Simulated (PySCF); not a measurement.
## Electronic structure of SiO in real space

```yaml
atoms:
  - { symbol: Si, position_ang: [0.0000, 0.0000, -0.5496] }
  - { symbol: O, position_ang: [0.0000, 0.0000, 0.9614] }
```

Computed with PBE0/def2-TZVP, non-relativistic Hamiltonian with scalar-relativistic core potentials where named, at a bond length of 1.511 Å (PySCF).

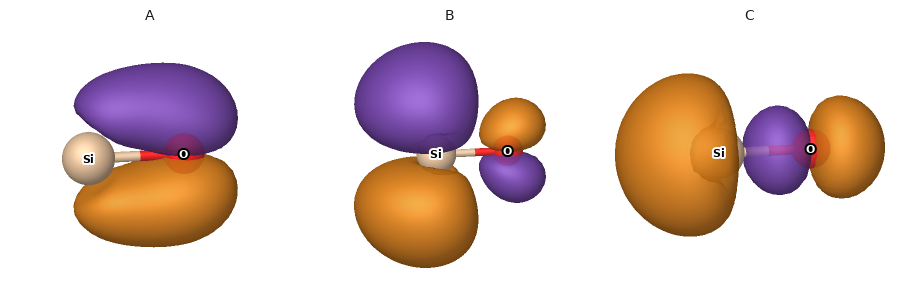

Figure 1. Three frontier orbitals, each drawn at the value that holds 80 % of its norm (orange and purple are the two phases), in no order; of a degenerate pair one member is drawn.

### Name the orbitals and rank them from lowest to highest energy.

Orbital A: π, occupied, −9.44 eV; mainly on O (75 %).
Orbital C: σ, occupied, −8.78 eV; shared between the atoms (Si 60 %, O 40 %).
Orbital B: π, empty, −1.95 eV; mainly on Si (90 %).

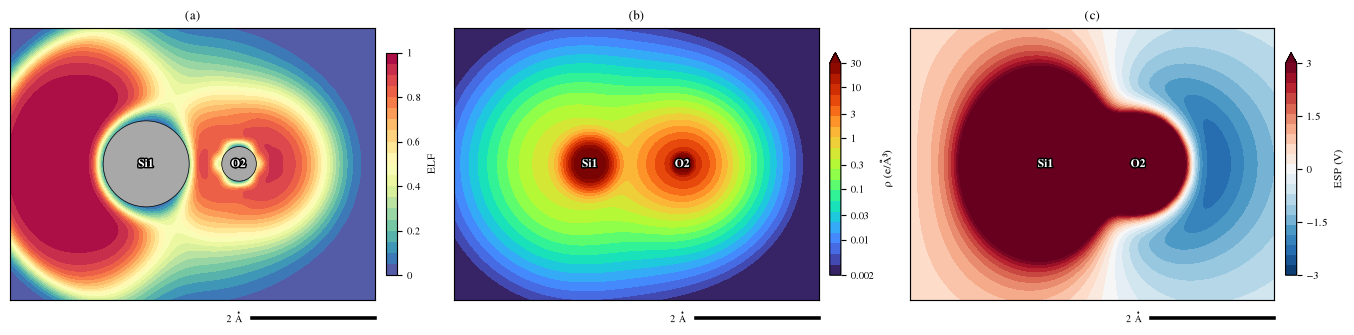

Figure 2. (a) electron localisation function; (b) electron density; (c) molecular electrostatic potential on a plane that holds the molecular axis. Grey discs cover the atomic cores in the ELF map.

### Interpret the plot.

Atoms in the plane: Si and O. Si–O (1.51 Å): ρ at the midpoint is about 1.6 e/Å³; the ELF peaks at about 0.85 between the atoms (a polar covalent bond). The ELF also peaks beside O2 and Si1, away from the bonds: lone-pair regions. Outside the dense part of the molecule the potential is most negative (−2.3 V) near O2.

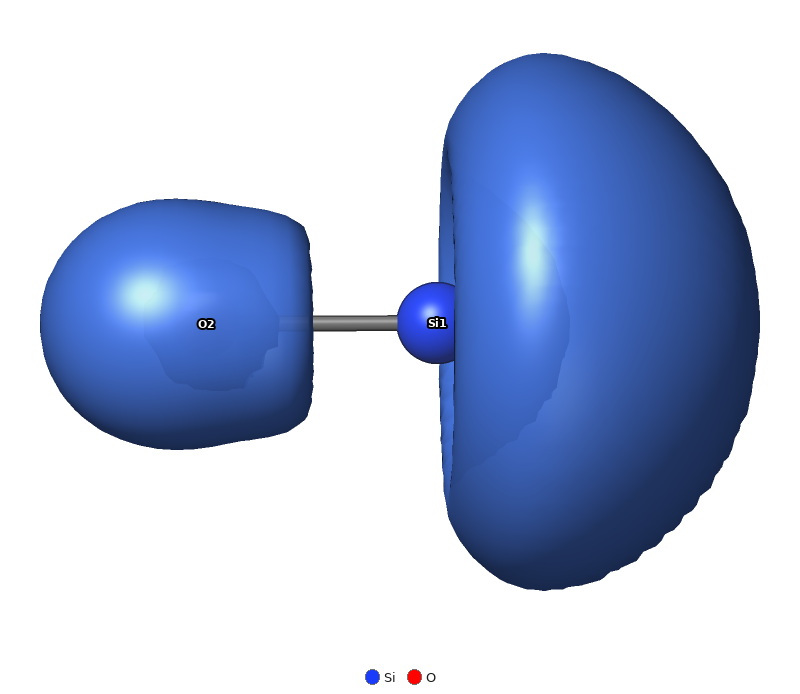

Figure 3. Isosurface of the electron localisation function at 0.75 (blue), seen from one side. Only the valence region is drawn (cores and ρ < 0.01 e/Å³ removed).

### Describe the localisation domains.

The surface consists of one lobe on Si, pointing away from the bonds (lone pairs) and one region wrapped around O (its lone pairs, merged into a ring or cap).
